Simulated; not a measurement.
**Geometry relaxation of C₃₂Si₃₂ (part 1 of 2)**

The run: geometry relaxation of C₃₂Si₃₂ (defect cell, 64 atoms in the cell). Method and program: DFT, PBEsol, PAW, plane waves.

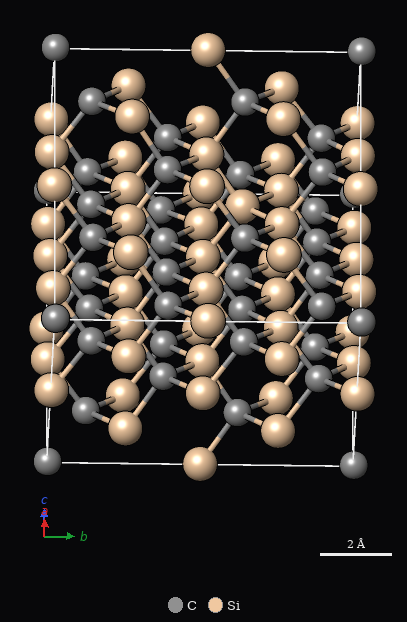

**Figure 1.** The starting structure (ball-and-stick view of the cell of the calculation, seen at an oblique angle). An atom can appear more than once, as a periodic image.

## Input file
```yaml
crystal:
  lattice:
    - [8.713706, 0.000000, 0.000000]
    - [0.000000, 8.713706, 0.000000]
    - [0.000000, 0.000000, 8.713706]
  atoms:
    - { symbol: C, position: [0.003932, 0.003000, 0.002282] }
    - { symbol: C, position: [0.123651, 0.124255, 0.128358] }
    - { symbol: C, position: [0.122947, 0.123873, 0.625828] }
    - { symbol: C, position: [0.128101, 0.619651, 0.125699] }
    - { symbol: C, position: [0.125982, 0.623170, 0.628237] }
    - { symbol: C, position: [0.625781, 0.129199, 0.120966] }
    - { symbol: C, position: [0.626511, 0.128100, 0.624382] }
    - { symbol: C, position: [0.622528, 0.627292, 0.125578] }
    - { symbol: C, position: [0.374252, 0.370461, 0.126205] }
    - { symbol: C, position: [0.377857, 0.375374, 0.622989] }
    - { symbol: C, position: [0.371210, 0.878522, 0.126119] }
    - { symbol: C, position: [0.373120, 0.872733, 0.628801] }
    - { symbol: C, position: [0.873372, 0.373739, 0.124364] }
    - { symbol: C, position: [0.872482, 0.371942, 0.625823] }
    - { symbol: C, position: [0.876411, 0.875206, 0.126321] }
    - { symbol: C, position: [0.875475, 0.877850, 0.622255] }
    - { symbol: C, position: [0.375540, 0.129589, 0.373332] }
    - { symbol: C, position: [0.374126, 0.123714, 0.877430] }
    - { symbol: C, position: [0.372649, 0.628177, 0.377469] }
    - { symbol: C, position: [0.373915, 0.622992, 0.874275] }
    - { symbol: C, position: [0.873780, 0.128381, 0.371666] }
    - { symbol: C, position: [0.869441, 0.125183, 0.876182] }
    - { symbol: C, position: [0.874603, 0.624467, 0.375499] }
    - { symbol: C, position: [0.877564, 0.625050, 0.876192] }
    - { symbol: C, position: [0.128597, 0.378980, 0.375095] }
    - { symbol: C, position: [0.122393, 0.369957, 0.873310] }
    - { symbol: C, position: [0.121564, 0.873297, 0.374293] }
    - { symbol: C, position: [0.124943, 0.874090, 0.875008] }
    - { symbol: C, position: [0.625751, 0.374838, 0.378074] }
    - { symbol: C, position: [0.627798, 0.378759, 0.873728] }
    - { symbol: C, position: [0.625418, 0.875387, 0.373643] }
    - { symbol: C, position: [0.624525, 0.880715, 0.879849] }
    - { symbol: Si, position: [0.000656, 0.999330, 0.495331] }
    - { symbol: Si, position: [0.002504, 0.501242, 0.000540] }
    - { symbol: Si, position: [0.000174, 0.497999, 0.498523] }
    - { symbol: Si, position: [0.501095, 0.002361, 0.002735] }
    - { symbol: Si, position: [0.499600, 0.998801, 0.499079] }
    - { symbol: Si, position: [0.500862, 0.497207, 0.997851] }
    - { symbol: Si, position: [0.498551, 0.497714, 0.503197] }
    - { symbol: Si, position: [0.626493, 0.623419, 0.624249] }
    - { symbol: Si, position: [0.249564, 0.250696, 0.997614] }
    - { symbol: Si, position: [0.252666, 0.251960, 0.499187] }
    - { symbol: Si, position: [0.246973, 0.749411, 0.996743] }
    - { symbol: Si, position: [0.249384, 0.749071, 0.500115] }
    - { symbol: Si, position: [0.746749, 0.248029, 0.001098] }
    - { symbol: Si, position: [0.750040, 0.248435, 0.499239] }
    - { symbol: Si, position: [0.748570, 0.748506, 0.997117] }
    - { symbol: Si, position: [0.746150, 0.748801, 0.496822] }
    - { symbol: Si, position: [0.251869, 0.996923, 0.248668] }
    - { symbol: Si, position: [0.249852, 0.998397, 0.749161] }
    - { symbol: Si, position: [0.250290, 0.502110, 0.249514] }
    - { symbol: Si, position: [0.254385, 0.498726, 0.751988] }
    - { symbol: Si, position: [0.749901, 0.001278, 0.248447] }
    - { symbol: Si, position: [0.747675, 0.997218, 0.751594] }
    - { symbol: Si, position: [0.751071, 0.500674, 0.248960] }
    - { symbol: Si, position: [0.748661, 0.502435, 0.749407] }
    - { symbol: Si, position: [0.000764, 0.249066, 0.251206] }
    - { symbol: Si, position: [0.998069, 0.253280, 0.753791] }
    - { symbol: Si, position: [0.001122, 0.748819, 0.247919] }
    - { symbol: Si, position: [0.998173, 0.747037, 0.751086] }
    - { symbol: Si, position: [0.502469, 0.250551, 0.247625] }
    - { symbol: Si, position: [0.499893, 0.252348, 0.750274] }
    - { symbol: Si, position: [0.496611, 0.751597, 0.245817] }
    - { symbol: Si, position: [0.501982, 0.752774, 0.749200] }
  symmetry: { detect: false }
kpoints:
  mp_grid: { grid: [1, 1, 1], shift: [0.25, 0.25, 0.25] }
hamiltonian:
  xc: pbesol
scf:
  occupations: { method: fermi_dirac, width: 0.01 }
relax:
  f_tol: 0.03
  max_steps: 80
  escape_saddle: false
  adjacent_minimum: "off"
output:
  forces: true
  eigenvalues: true
  populations: true
```

Run on 1 × NVIDIA H100 80GB HBM3, 4 threads of AMD EPYC, 65 GiB of memory available, shared host.

Run as:
```bash
dft run in.yaml --threads 4 --pin off --max-ram 61750MiB --runs-dir r --events-out ev --progress --plain --backend cuda --devices 0, --max-vram 37GiB
```

## What the program printed
```
Pseudopotentials: kind: paw
Functional definition: PBEsol
  exchange = pbesol_x
  correlation = pbesol_c
Crystal: 64 atoms, lattice volume = 661.620 Å³
Basis set: ecut = 420 eV, 13037 PW (Γ), exchange–correlation on 120×120×120 points (8 copies of the dense FFT grid, shifted against one another)
Bands: 192, of which v1, the nominal top of the filled ones, is band 128 counted from 1 (127 counted from 0)
Symmetry: 1 space group operations
k-points: 1
Non-local potential: C, projectors of the file, l = 0: 2, l = 1: 2, l = 2: 1
Non-local potential: Si, projectors of the file, l = 0: 2, l = 1: 2, l = 2: 2
PAW form: soft (Blöchl's): semilocal exchange-correlation on the pseudo side does not see the compensation charge
PAW frozen core: C, regenerated for the run's functional, and the local potential with it (the file was generated under x = pbe(κ = 0.804, μ = 0.2195149727645171), c = pbe(β = 0.06672455060314922))
PAW frozen core: Si, regenerated for the run's functional, and the local potential with it (the file was generated under x = pbe(κ = 0.804, μ = 0.2195149727645171), c = pbe(β = 0.06672455060314922))
PAW one-centre angular grid: C, 110 points (default); XC on 64 Gauss nodes
PAW one-centre angular grid: Si, 110 points (default); XC on 64 Gauss nodes
Initial density: superposition of atomic densities (neutral atoms: chi_scale 0, normalization atom), corrected by the library's trained network
Initial wavefunctions: pseudopotential atomic-orbital guess
Functional: x = pbesol(κ = 0.804, μ = 0.12345679012345678), c = pbesol(β = 0.046)
SCF iter   1: F=—  HF=-27783.613061 eV  |F-HF|=—  |Δ(HF+E_count)|=         —  Δρ=8.45e-3  dr2=5.95e-1  ethr=1.77e-3  ⟨swp⟩=6.0  Hψ=881  notcnv=0  defer=27
preconditioner: auto → Resta (q_TF=auto, 2.329 Å⁻¹)  ε∞=4.9  [insulator: Δε(μ)=1.965 eV  Ē_g=11.660 eV  σ=0.010 eV  W_gap=1.00  n_scr=146 (ndim 8)  ℏωp=23.1 eV  f_vac=0.000  D(μ)=0.00/eV (n_scr^D=0)  ε∞_Penn≈4.9]
SCF iter   2: F=—  HF=-27783.472219 eV  |F-HF|=—  |Δ(HF+E_count)|=   1.41e-1  Δρ=3.59e-3  dr2=1.14e-1  ethr=2.33e-4  ⟨swp⟩=3.0  Hψ=321  notcnv=0  defer=58
SCF iter   3: F=—  HF=-27783.442146 eV  |F-HF|=—  |Δ(HF+E_count)|=   3.01e-2  Δρ=7.02e-4  dr2=3.50e-3  ethr=4.44e-5  ⟨swp⟩=3.0  Hψ=238  notcnv=0  defer=58
SCF iter   4: F=—  HF=-27783.442101 eV  |F-HF|=—  |Δ(HF+E_count)|=   4.49e-5  Δρ=1.11e-4  dr2=6.71e-5  ethr=1.37e-6  ⟨swp⟩=3.0  Hψ=326  notcnv=0  defer=58
iter 5 did not close the SCF: its close was put off for the readings that it lacked (scf_convergence_deferred on its scf_iter line)
SCF iter   5: F=-27783.442105 eV  HF=-27783.442105 eV  |F-HF|=8.33e-8  |Δ(HF+E_count)|=   4.08e-6  Δρ=2.62e-5  dr2=4.14e-6  ethr=2.62e-8  ⟨swp⟩=2.0  Hψ=231  notcnv=0  defer=58
SCF iter   6: F=-27783.442106 eV  HF=-27783.442106 eV  |F-HF|=5.51e-8  |Δ(HF+E_count)|=   9.79e-7  Δρ=4.71e-6  dr2=1.58e-7  ethr=1.62e-9  ⟨swp⟩=9.0  Hψ=965  notcnv=0
SCF 1 converged in 6 iterations: F = -27783.442106 eV  dr2 = 1.58e-7
  greatest PAW one-centre occupation: 0.786 electrons in one spin orbital (limit 2), on the Si atom at site 39 (counted from 0), in its partial waves of l = 0
relax step   1: F+E_penalty+E_count = -27783.44210593 eV  Δ(F+E_penalty+E_count) = +0.000e0 eV  max|allowed force component| = 7.464e0 eV/Å  Δτ_max = 0.0000 Å  (6 SCF iters, dr2 threshold 2.25e-5 eV, accepted)
Initial density: handed on by an earlier stage of this run
Initial wavefunctions: those handed on with the density
iter 1 solved again at ethr=3.65e-4 eV; its pass at ethr=3.10e-3 eV (dr2=9.33e-1 eV) is discarded
SCF iter   1: F=—  HF=-27789.901433 eV  |F-HF|=—  |Δ(HF+E_count)|=         —  Δρ=1.19e-2  dr2=9.19e-1  ethr=3.65e-4  ⟨swp⟩=1.0  Hψ=698  notcnv=0  defer=57
preconditioner: auto → Resta (q_TF=auto, 2.329 Å⁻¹)  ε∞=4.9  [insulator: Δε(μ)=1.842 eV  Ē_g=11.756 eV  σ=0.010 eV  W_gap=1.00  n_scr=146 (ndim 8)  ℏωp=23.1 eV  f_vac=0.000  D(μ)=0.00/eV (n_scr^D=0)  ε∞_Penn≈4.9]
SCF iter   2: F=—  HF=-27789.690779 eV  |F-HF|=—  |Δ(HF+E_count)|=   2.11e-1  Δρ=5.95e-3  dr2=2.04e-1  ethr=3.59e-4  ⟨swp⟩=3.0  Hψ=245  notcnv=0  defer=57
SCF iter   3: F=—  HF=-27789.634739 eV  |F-HF|=—  |Δ(HF+E_count)|=   5.60e-2  Δρ=6.43e-4  dr2=3.20e-3  ethr=7.98e-5  ⟨swp⟩=2.0  Hψ=239  notcnv=0  defer=57
SCF iter   4: F=—  HF=-27789.635568 eV  |F-HF|=—  |Δ(HF+E_count)|=   8.30e-4  Δρ=1.17e-4  dr2=1.52e-4  ethr=1.25e-6  ⟨swp⟩=2.0  Hψ=297  notcnv=0  defer=57
iter 5 did not close the SCF: its close was put off for the readings that it lacked (scf_convergence_deferred on its scf_iter line)
SCF iter   5: F=-27789.635540 eV  HF=-27789.635544 eV  |F-HF|=3.80e-6  |Δ(HF+E_count)|=   2.40e-5  Δρ=2.58e-5  dr2=7.16e-6  ethr=5.95e-8  ⟨swp⟩=2.0  Hψ=258  notcnv=0  defer=57
SCF iter   6: F=-27789.635543 eV  HF=-27789.635543 eV  |F-HF|=9.11e-8  |Δ(HF+E_count)|=   1.16e-6  Δρ=5.09e-6  dr2=2.08e-7  ethr=2.80e-9  ⟨swp⟩=12.0  Hψ=1022  notcnv=0
SCF 2 converged in 6 iterations: F = -27789.635543 eV  dr2 = 2.08e-7
  greatest PAW one-centre occupation: 0.707 electrons in one spin orbital (limit 2), on the Si atom at site 39 (counted from 0), in its partial waves of l = 0
relax step   2: F+E_penalty+E_count = -27789.63554294 eV  Δ(F+E_penalty+E_count) = -6.193e0 eV  max|allowed force component| = 1.749e0 eV/Å  Δτ_max = 0.1973 Å  (6 SCF iters, dr2 threshold 1.00e-4 eV, accepted)
iter 1 solved again at ethr=5.42e-4 eV; its pass at ethr=3.10e-3 eV (dr2=1.39e0 eV) is discarded
preconditioner: auto → Resta (q_TF=auto, 2.329 Å⁻¹)  ε∞=4.9  [insulator: Δε(μ)=1.585 eV  Ē_g=11.771 eV  σ=0.010 eV  W_gap=1.00  n_scr=146 (ndim 8)  ℏωp=23.1 eV  f_vac=0.000  D(μ)=0.00/eV (n_scr^D=0)  ε∞_Penn≈4.9]
relax step   3: F+E_penalty+E_count = -27791.02706615 eV  Δ(F+E_penalty+E_count) = -1.392e0 eV  max|allowed force component| = 4.322e-1 eV/Å  Δτ_max = 0.1441 Å  (5 SCF iters, dr2 threshold 1.00e-4 eV, accepted)
SCF iter   1: F=—  HF=-27791.116655 eV  |F-HF|=—  |Δ(HF+E_count)|=         —  Δρ=2.79e-3  dr2=7.18e-2  ethr=2.57e-4  ⟨swp⟩=3.0  Hψ=340  notcnv=0  defer=57
preconditioner: auto → Resta (q_TF=auto, 2.329 Å⁻¹)  ε∞=4.9  [insulator: Δε(μ)=1.693 eV  Ē_g=11.759 eV  σ=0.010 eV  W_gap=1.00  n_scr=146 (ndim 8)  ℏωp=23.1 eV  f_vac=0.000  D(μ)=0.00/eV (n_scr^D=0)  ε∞_Penn≈4.9]
SCF iter   2: F=—  HF=-27791.099598 eV  |F-HF|=—  |Δ(HF+E_count)|=   1.71e-2  Δρ=1.22e-3  dr2=9.46e-3  ethr=2.81e-5  ⟨swp⟩=3.0  Hψ=325  notcnv=0  defer=57
SCF iter   3: F=—  HF=-27791.096186 eV  |F-HF|=—  |Δ(HF+E_count)|=   3.41e-3  Δρ=2.78e-4  dr2=3.73e-4  ethr=3.69e-6  ⟨swp⟩=2.0  Hψ=245  notcnv=0  defer=57
SCF iter   4: F=—  HF=-27791.096122 eV  |F-HF|=—  |Δ(HF+E_count)|=   6.42e-5  Δρ=7.64e-5  dr2=3.34e-5  ethr=1.46e-7  ⟨swp⟩=2.0  Hψ=263  notcnv=0  defer=57
SCF iter   5: F=-27791.096117 eV  HF=-27791.096118 eV  |F-HF|=1.14e-6  |Δ(HF+E_count)|=   3.58e-6  Δρ=1.71e-5  dr2=2.25e-6  ethr=4.56e-9  ⟨swp⟩=12.0  Hψ=1058  notcnv=0
SCF 4 converged in 5 iterations: F = -27791.096117 eV  dr2 = 2.25e-6
  greatest PAW one-centre occupation: 0.684 electrons in one spin orbital (limit 2), on the Si atom at site 39 (counted from 0), in its partial waves of l = 0
relax step   4: F+E_penalty+E_count = -27791.09611682 eV  Δ(F+E_penalty+E_count) = -6.905e-2 eV  max|allowed force component| = 1.306e-1 eV/Å  Δτ_max = 0.0315 Å  (5 SCF iters, dr2 threshold 1.17e-5 eV, accepted)
SCF iter   1: F=—  HF=-27791.102224 eV  |F-HF|=—  |Δ(HF+E_count)|=         —  Δρ=7.34e-4  dr2=4.83e-3  ethr=1.87e-5  ⟨swp⟩=3.0  Hψ=340  notcnv=0  defer=57
preconditioner: auto → Resta (q_TF=auto, 2.329 Å⁻¹)  ε∞=4.9  [insulator: Δε(μ)=1.693 eV  Ē_g=11.757 eV  σ=0.010 eV  W_gap=1.00  n_scr=146 (ndim 8)  ℏωp=23.1 eV  f_vac=0.000  D(μ)=0.00/eV (n_scr^D=0)  ε∞_Penn≈4.9]
SCF iter   2: F=—  HF=-27791.101115 eV  |F-HF|=—  |Δ(HF+E_count)|=   1.11e-3  Δρ=3.25e-4  dr2=6.30e-4  ethr=1.89e-6  ⟨swp⟩=2.0  Hψ=318  notcnv=0  defer=57
SCF iter   3: F=—  HF=-27791.100138 eV  |F-HF|=—  |Δ(HF+E_count)|=   9.78e-4  Δρ=8.03e-5  dr2=3.33e-5  ethr=2.46e-7  ⟨swp⟩=2.0  Hψ=233  notcnv=0  defer=57
SCF iter   4: F=—  HF=-27791.100130 eV  |F-HF|=—  |Δ(HF+E_count)|=   7.56e-6  Δρ=1.85e-5  dr2=2.17e-6  ethr=1.30e-8  ⟨swp⟩=2.0  Hψ=239  notcnv=0  defer=57
SCF iter   5: F=-27791.100130 eV  HF=-27791.100130 eV  |F-HF|=1.15e-7  |Δ(HF+E_count)|=   2.69e-7  Δρ=5.08e-6  dr2=2.01e-7  ethr=4.17e-10  ⟨swp⟩=11.0  Hψ=1013  notcnv=0
SCF 5 converged in 5 iterations: F = -27791.100130 eV  dr2 = 2.01e-7
relax step   5: F+E_penalty+E_count = -27791.10012996 eV  Δ(F+E_penalty+E_count) = -4.013e-3 eV  max|allowed force component| = 2.331e-2 eV/Å  Δτ_max = 0.0098 Å  (5 SCF iters, dr2 threshold 1.07e-6 eV, accepted)
iter 1 solved again at ethr=7.67e-11 eV; its pass at ethr=3.10e-3 eV (dr2=1.96e-7 eV) is discarded
SCF iter   1: F=—  HF=-27791.100029 eV  |F-HF|=—  |Δ(HF+E_count)|=         —  Δρ=5.16e-6  dr2=1.97e-7  ethr=7.67e-11  ⟨swp⟩=1.0  Hψ=450  notcnv=0
preconditioner: auto → Resta (q_TF=auto, 2.329 Å⁻¹)  ε∞=4.9  [insulator: Δε(μ)=1.695 eV  Ē_g=11.756 eV  σ=0.010 eV  W_gap=1.00  n_scr=146 (ndim 8)  ℏωp=23.1 eV  f_vac=0.000  D(μ)=0.00/eV (n_scr^D=0)  ε∞_Penn≈4.9]
SCF iter   2: F=—  HF=-27791.100130 eV  |F-HF|=—  |Δ(HF+E_count)|=   1.01e-4  Δρ=2.35e-6  dr2=3.92e-8  ethr=3.91e-11  ⟨swp⟩=3.0  Hψ=631  notcnv=0
SCF iter   3: F=-27791.100130 eV  HF=-27791.100130 eV  |F-HF|=1.03e-9  |Δ(HF+E_count)|=  4.44e-10  Δρ=1.03e-6  dr2=7.64e-9  ethr=1.53e-11  ⟨swp⟩=1.0  Hψ=458  notcnv=0
SCF 6 converged in 3 iterations: F = -27791.100130 eV  dr2 = 7.64e-9
relax step   6: F+E_penalty+E_count = -27791.10013004 eV  Δ(F+E_penalty+E_count) = -8.554e-8 eV  max|allowed force component| = 2.332e-2 eV/Å  Δτ_max = 0.0000 Å  (3 SCF iters, accepted)
```

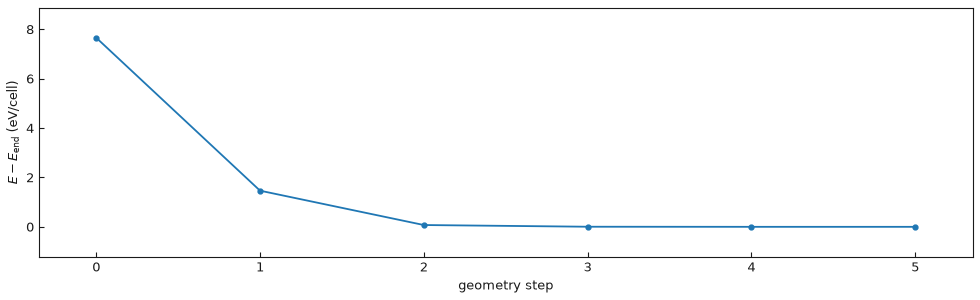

**Figure 2.** Progress of the relaxation, step by step (the first geometry is step 0 here and step 1 in the log).

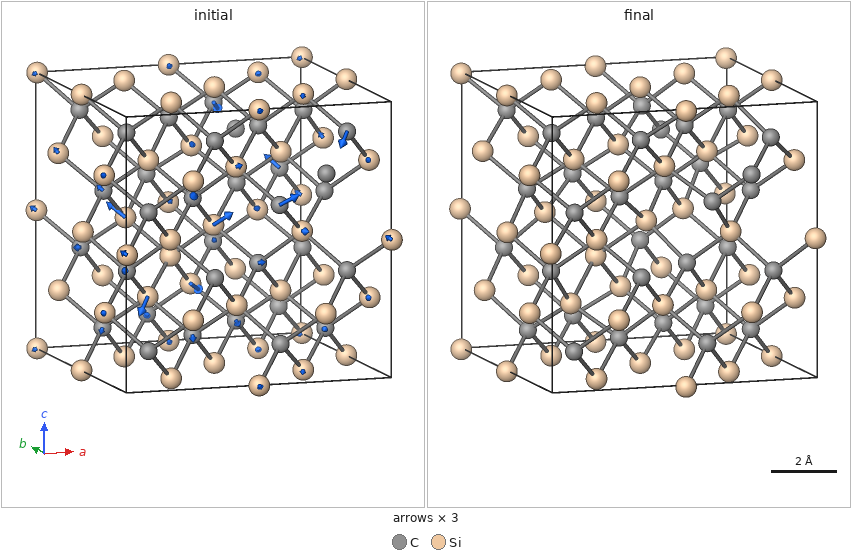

**Figure 3.** Before (left) and after (right) the relaxation, at one scale (ball-and-stick view of the cell of the calculation (origin shifted), seen slightly off an axis). The blue arrows give the displacements, magnified 3 times. The atom that moves furthest is Si56 (0.28 Å). By element the largest moves are Si 0.28 Å, C 0.25 Å. The cell stays as it was. Distances before and after: Si40–Si56 1.853 → 2.150 Å, Si40–Si48 1.874 → 2.150 Å, C1–C22 1.927 → 1.660 Å, Si39–Si40 1.886 → 2.152 Å. Among the angles that change: Si45–C30–Si56 112.3° → 103.2°, Si34–C24–Si56 110.8° → 102.1°, C10–Si39–Si40 111.1° → 103.0°. After 5 geometry steps the energy has fallen by 7.658 eV per cell of the calculation. The largest force component goes from 7.5 to 0.023 eV/Å. (Atoms are counted from 1 in the order of the input.)

The run behind this (64 atoms in its input, 3 SCF iterations) took 28 s on one NVIDIA H100 GPU, with 4 threads of AMD EPYC 7R13. The machine was shared, and the program was a development build.
